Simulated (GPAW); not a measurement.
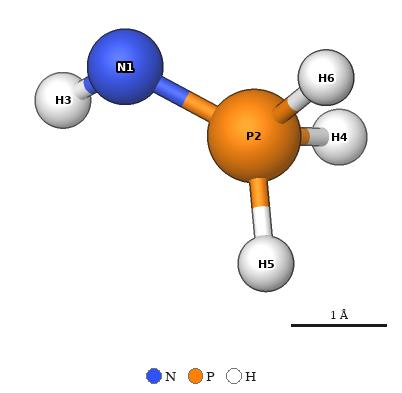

Fig. 1: The structure as given in the input (ball-and-stick view, seen at a tilt; atoms are numbered from 1 in the order of the input). Bond lengths as drawn: H–N 1.01 Å, H–P 1.38 to 1.40 Å and N–P 1.54 Å.

## Molecular dynamics, with input and output: PNH4

The run: molecular dynamics of PNH4. Method and program: LDA (PW92)/dzp, RKS, scalar-relativistic datasets (GPAW 26.7.0).

The geometry comes from this level: GFN2-xTB.

The input (h4np_md.py):
```python
import numpy as np
from ase import Atoms, units
from ase.md.andersen import Andersen
from ase.md.velocitydistribution import MaxwellBoltzmannDistribution, Stationary, ZeroRotation
from gpaw import GPAW

# Set up the molecule
mol = Atoms(['N', 'P', 'H', 'H', 'H', 'H'],
    positions=[[  0.614450,  -0.712610,   0.868100],
               [ -0.156770,   0.225050,  -0.081540],
               [  1.035260,  -1.519270,   0.433750],
               [ -1.299680,  -0.179570,  -0.781270],
               [  0.465280,   0.930830,  -1.118320],
               [ -0.658550,   1.255570,   0.679280]])
mol.center(vacuum=4.5)

# Ground state
calc = GPAW(mode='lcao',
            mixer={'name': 'msr1', 'beta': 0.05, 'nmaxold': 5, 'weight': 1.0},
            nbands='150%',
            maxiter=80,
            h=0.2,
            basis='dzp',
            xc='LDA',
            symmetry='off',
            txt='h4np.txt')
mol.calc = calc

rng = np.random.default_rng(398)
MaxwellBoltzmannDistribution(mol, temperature_K=300, rng=rng)
Stationary(mol)
ZeroRotation(mol)
dyn = Andersen(mol, timestep=0.5 * units.fs, temperature_K=300, andersen_prob=0.05, rng=rng, trajectory='md.traj', logfile='-')
dyn.run(20)
```

Run on 1 thread of Arm Neoverse V2, 24 GiB of memory available, shared host.

Launch command:
```bash
python3 h4np_md.py
```

Log:
```
DeprecationWarning: Use thermalize_momenta
Time[ps]      Etot[eV]     Epot[eV]     Ekin[eV]    T[K]
0.0000         -26.2190     -26.3427       0.1238   159.6
0.0005         -26.2141     -26.3277       0.1136   146.4
0.0010         -26.2030     -26.3055       0.1025   132.2
0.0015         -26.2071     -26.3024       0.0953   122.8
0.0020         -26.2075     -26.3167       0.1091   140.7
0.0025         -26.2080     -26.3427       0.1347   173.6
0.0030         -26.2042     -26.3734       0.1692   218.2
0.0035         -26.2045     -26.4006       0.1962   252.9
0.0040         -26.2047     -26.4189       0.2142   276.2
0.0045         -26.2045     -26.4259       0.2214   285.4
0.0050         -26.1575     -26.4242       0.2667   343.9
0.0055         -26.1798     -26.4105       0.2307   297.4
0.0060         -26.1834     -26.3887       0.2053   264.7
0.0065         -26.1793     -26.3634       0.1841   237.3
0.0070         -26.1855     -26.3415       0.1560   201.1
0.0075         -26.2069     -26.3210       0.1141   147.1
0.0080         -26.2068     -26.3065       0.0996   128.5
0.0085         -26.2088     -26.3000       0.0912   117.6
0.0090         -26.1798     -26.3052       0.1253   161.6
0.0095         -26.1757     -26.3172       0.1415   182.5
0.0100         -26.1726     -26.3352       0.1626   209.6
```

Trajectory as extended XYZ (Å, eV, eV/Å), 16 of the 21 frames kept, from step=0 to step=20:
```
6
Properties=species:S:1:pos:R:3:forces:R:3 step=0 time_fs=0.0 energy=-26.34272 temperature=159.6
N     6.4141    5.3067    6.4864    0.0252  -0.0049   1.2901
P     5.6429    6.2443    5.5368    0.3489  -0.4584   0.2773
H     6.8349    4.5000    6.0521    0.5573  -1.0244  -0.4747
H     4.5000    5.8397    4.8370   -1.0261  -0.2723  -0.6834
H     6.2650    6.9501    4.5000    0.4690   0.6797  -0.9691
H     5.1411    7.2748    6.2976   -0.5759   1.0843   0.5665
6
Properties=species:S:1:pos:R:3:forces:R:3 step=1 time_fs=0.5 energy=-26.32766 temperature=146.4
N     6.4138    5.3062    6.4856    0.0246   0.0697   1.3393
P     5.6438    6.2449    5.5369    0.1166  -0.5431   0.5104
H     6.8216    4.4963    6.0496    0.6057  -1.1165  -0.5064
H     4.5036    5.8295    4.8359   -1.0073  -0.2463  -0.6599
H     6.2548    6.9491    4.5095    0.6136   0.8245  -1.1893
H     5.1389    7.2786    6.2980   -0.5533   1.0049   0.5188
6
Properties=species:S:1:pos:R:3:forces:R:3 step=3 time_fs=1.5 energy=-26.30240 temperature=122.8
N     6.4133    5.3062    6.4848    0.2410  -0.2886   1.2407
P     5.6455    6.2454    5.5373   -0.1360  -0.7071   0.5460
H     6.7993    4.4819    6.0412    0.4808  -0.8991  -0.3678
H     4.5036    5.8429    4.8290   -0.9803  -0.2846  -0.6315
H     6.2392    6.9541    4.5197    0.7937   0.9943  -1.3962
H     5.1303    7.2610    6.3028   -0.6137   1.1697   0.6320
6
Properties=species:S:1:pos:R:3:forces:R:3 step=4 time_fs=2.0 energy=-26.31666 temperature=140.7
N     6.4131    5.3065    6.4847    0.4203  -0.6379   1.1219
P     5.6464    6.2452    5.5376   -0.3232  -0.5958   0.4495
H     6.7900    4.4718    6.0355    0.3532  -0.6221  -0.2178
H     4.5000    5.8490    4.8232   -0.8821  -0.2888  -0.5633
H     6.2343    6.9605    4.5198    0.8036   0.9814  -1.3628
H     5.1239    7.2568    6.3074   -0.5822   1.1362   0.6024
6
Properties=species:S:1:pos:R:3:forces:R:3 step=5 time_fs=2.5 energy=-26.34268 temperature=173.6
N     6.4130    5.3068    6.4847    0.6081  -1.0320   0.9723
P     5.6473    6.2451    5.5379   -0.5329  -0.3825   0.2903
H     6.7815    4.4601    6.0293    0.2104  -0.2612  -0.0264
H     4.4944    5.8544    4.8160   -0.7398  -0.2682  -0.4776
H     6.2312    6.9693    4.5167    0.7593   0.9111  -1.2457
H     5.1161    7.2553    6.3134   -0.5080   1.0291   0.5215
6
Properties=species:S:1:pos:R:3:forces:R:3 step=7 time_fs=3.5 energy=-26.40062 temperature=252.9
N     6.4131    5.3067    6.4854    0.9097  -1.7605   0.6585
P     5.6489    6.2447    5.5386   -0.9873   0.2790  -0.1381
H     6.7659    4.4357    6.0171   -0.0467   0.3977   0.3143
H     4.4782    5.8634    4.7986   -0.3753  -0.1930  -0.2360
H     6.2304    6.9932    4.5020    0.5614   0.6083  -0.7953
H     5.0948    7.2593    6.3290   -0.2689   0.6649   0.2352
6
Properties=species:S:1:pos:R:3:forces:R:3 step=8 time_fs=4.0 energy=-26.41891 temperature=276.2
N     6.4135    5.3062    6.4859    0.9963  -2.0276   0.5171
P     5.6497    6.2446    5.5389   -1.2039   0.6594  -0.3704
H     6.7580    4.4245    6.0120   -0.1362   0.6585   0.4455
H     4.4686    5.8672    4.7889   -0.1812  -0.1525  -0.1074
H     6.2322    7.0075    4.4914    0.4236   0.4064  -0.5139
H     5.0830    7.2639    6.3378   -0.1292   0.4388   0.0592
6
Properties=species:S:1:pos:R:3:forces:R:3 step=9 time_fs=4.5 energy=-26.42591 temperature=285.4
N     6.4140    5.3054    6.4864    1.0313  -2.2025   0.3936
P     5.6504    6.2445    5.5392   -1.4007   1.0317  -0.5891
H     6.7499    4.4150    6.0079   -0.1947   0.8512   0.5447
H     4.4586    5.8705    4.7789    0.0151  -0.1127   0.0129
H     6.2350    7.0228    4.4797    0.2903   0.2286  -0.2544
H     5.0710    7.2696    6.3467    0.0072   0.2192  -0.1019
6
Properties=species:S:1:pos:R:3:forces:R:3 step=11 time_fs=5.5 energy=-26.41047 temperature=297.4
N     6.4159    5.3026    6.4878    0.9429  -2.2383   0.2057
P     5.6513    6.2445    5.5396   -1.7172   1.6497  -0.9138
H     6.7325    4.4022    6.0038   -0.1925   0.9736   0.6065
H     4.4394    5.8766    4.7593    0.3773  -0.0611   0.2475
H     6.2383    7.0545    4.4550    0.0568  -0.1320   0.2480
H     5.0476    7.2820    6.3635    0.2666  -0.1701  -0.3885
6
Properties=species:S:1:pos:R:3:forces:R:3 step=12 time_fs=6.0 energy=-26.38872 temperature=264.7
N     6.4148    5.3006    6.4885    0.9288  -2.1945   0.1823
P     5.6530    6.2447    5.5397   -1.9562   1.9070  -1.0247
H     6.7246    4.3993    6.0039   -0.1649   0.9371   0.5919
H     4.4326    5.8794    4.7502    0.5154  -0.0500   0.3656
H     6.2274    7.0700    4.4434    0.0484  -0.2638   0.4067
H     5.0383    7.2879    6.3707    0.3691  -0.3268  -0.5091
6
Properties=species:S:1:pos:R:3:forces:R:3 step=13 time_fs=6.5 energy=-26.36337 temperature=237.3
N     6.4138    5.2983    6.4894    0.8981  -2.1210   0.1519
P     5.6545    6.2451    5.5398   -2.1551   2.1233  -1.1110
H     6.7164    4.3986    6.0002   -0.1206   0.8762   0.5782
H     4.4269    5.8821    4.7421    0.6239  -0.0449   0.4607
H     6.2166    7.0849    4.4328    0.0484  -0.3576   0.5378
H     5.0299    7.2929    6.3768    0.4532  -0.4531  -0.6085
6
Properties=species:S:1:pos:R:3:forces:R:3 step=15 time_fs=7.5 energy=-26.32101 temperature=147.1
N     6.4124    5.2936    6.4911    0.7648  -1.7624   0.1769
P     5.6570    6.2458    5.5397   -2.4050   2.4185  -1.1823
H     6.6991    4.4028    5.9967    0.0113   0.5639   0.4501
H     4.4204    5.8866    4.7341    0.7453  -0.0580   0.5635
H     6.1954    7.1114    4.4157    0.0691  -0.5596   0.7794
H     5.0164    7.2990    6.3842    0.5826  -0.6255  -0.7234
6
Properties=species:S:1:pos:R:3:forces:R:3 step=16 time_fs=8.0 energy=-26.30646 temperature=128.5
N     6.4120    5.2914    6.4921    0.6676  -1.4964   0.2269
P     5.6580    6.2462    5.5395   -2.4655   2.4919  -1.1818
H     6.6905    4.4069    5.9966    0.0967   0.3293   0.3429
H     4.4197    5.8885    4.7320    0.7697  -0.0718   0.5852
H     6.1851    7.1225    4.4098    0.0854  -0.6347   0.8481
H     5.0118    7.2997    6.3854    0.6181  -0.6641  -0.7411
6
Properties=species:S:1:pos:R:3:forces:R:3 step=17 time_fs=8.5 energy=-26.30002 temperature=117.6
N     6.4124    5.2889    6.4930    0.5213  -1.1395   0.2856
P     5.6585    6.2469    5.5392   -2.4606   2.4821  -1.1268
H     6.6818    4.4118    5.9974    0.2006   0.0349   0.1980
H     4.4206    5.8902    4.7313    0.7700  -0.0893   0.5887
H     6.1746    7.1322    4.4069    0.1122  -0.6648   0.8744
H     5.0083    7.2988    6.3848    0.6327  -0.6733  -0.7357
6
Properties=species:S:1:pos:R:3:forces:R:3 step=19 time_fs=9.5 energy=-26.31720 temperature=182.5
N     6.4137    5.2813    6.4925    0.3371  -0.7623   0.1931
P     5.6590    6.2505    5.5393   -2.2686   2.1200  -0.9673
H     6.6659    4.4017    6.0011    0.2416  -0.0929   0.0949
H     4.4278    5.8908    4.7351    0.7015  -0.1101   0.5449
H     6.1547    7.1446    4.4084    0.1861  -0.6458   0.8485
H     5.0058    7.2902    6.3793    0.5884  -0.5687  -0.6259
6
Properties=species:S:1:pos:R:3:forces:R:3 step=20 time_fs=10.0 energy=-26.33518 temperature=209.6
N     6.4144    5.2774    6.4912    0.2513  -0.5616   0.1772
P     5.6589    6.2526    5.5397   -2.1234   1.8527  -0.8865
H     6.6588    4.3965    6.0039    0.2618  -0.1717   0.0240
H     4.4341    5.8868    4.7394    0.6355  -0.1071   0.4997
H     6.1453    7.1486    4.4127    0.2285  -0.6118   0.7991
H     5.0068    7.2838    6.3747    0.5320  -0.4676  -0.5235
```

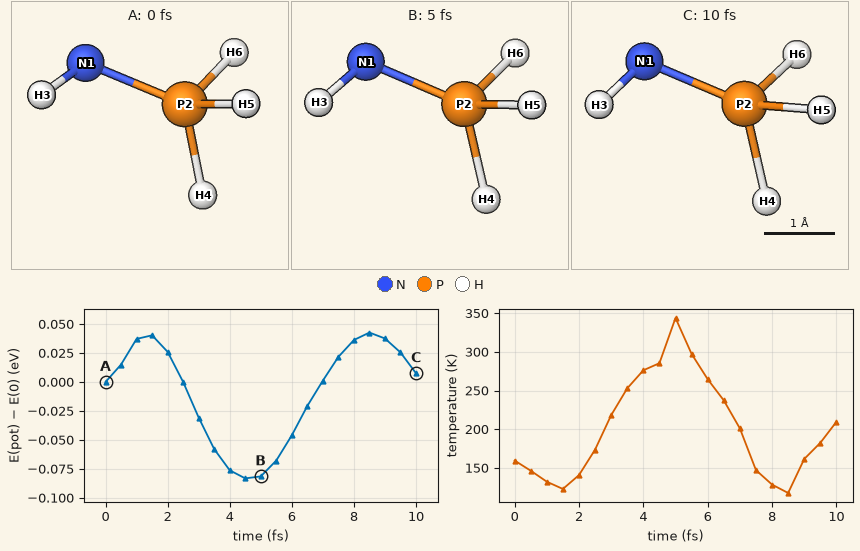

Fig. 2: Frames of the molecular dynamics (ball-and-stick, seen at a tilt) above the curves, on which the letters mark them. The trajectory kept here has 21 frames over 10 fs. The temperature starts at 160 K, ranges from 118 to 344 K and averages 208 K over the second half. The potential energy ends 0.008 eV above its first value. After an unweighted best fit of the last frame on the first, the root-mean-square displacement is 0.12 Å.

Summary:

```tsv
quantity	value
outcome	finished
mean temperature over the second half	208 K
trajectory	21 frames kept, 10 fs
basis functions (step not recorded)	46
wall time	40 s
peak memory	0.41 GiB
```

Notes:

Settings chosen away from the usual ones: nbands set to 150%; mixer set to msr1; beta set to 0.05; nmaxold set to 5; weight set to 1.0. So short a trajectory is not equilibrated.
